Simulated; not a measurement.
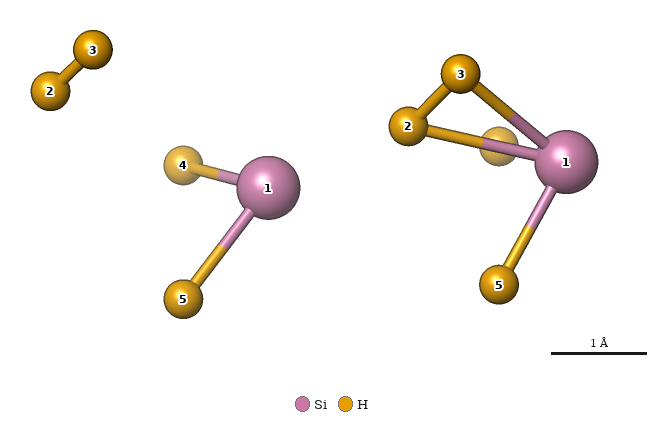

Two geometries of SiH4, drawn at one scale. One is the start of a relaxation, the other its converged end. The picture is a ball-and-stick view, seen from a free direction.

Computed with RKS LDA/def2-TZVP. Settings: no spin polarisation; force threshold 0.03 eV/Å; at most 50 steps.

Question: Which geometry has the lower energy?

Answer: The right one is the relaxed one. The run was meant to prepare an end point of a later path (reaction) calculation, from a guessed geometry; whether the relaxed structure still is that end point isn't judged here. After 7 geometry steps the energy has fallen by 0.760 eV. The largest force component goes from 1.7 to 0.023 eV/Å. H2 moves most after the best rigid fit: 0.56 Å. Largest moves by element: H 0.56 Å, Si 0.50 Å. Near-neighbour distances that change, for instance: Si1–H3 2.652 → 1.648 Å, Si1–H2 2.652 → 1.733 Å, H2–H3 0.726 → 0.908 Å, Si1–H4 1.538 → 1.521 Å. New bonds form, among them: Si1–H2 (2.65 → 1.73 Å), Si1–H3 (2.65 → 1.65 Å). Bond angles that change, for instance: H4–Si1–H5 90.3° → 95.5°.

Limits of the set-up: the start holds two separate molecules, 2.6 Å apart at their closest, whose relative position is a soft coordinate and is computed without a dispersion correction.

Run time: the LDA/def2-TZVP relaxation behind this (5 atoms in its input) took 2.2 s of wall time on one thread of Intel Xeon 6975P-C (Granite Rapids), with a peak memory of 0.11 GiB. Launch command: `dft run input.yaml --threads 1 --pin off --max-ram 2048MiB --backend cpu --events-out ev --progress --plain --runs-dir out`. The host was shared, so the time is rough. The program was a development build.
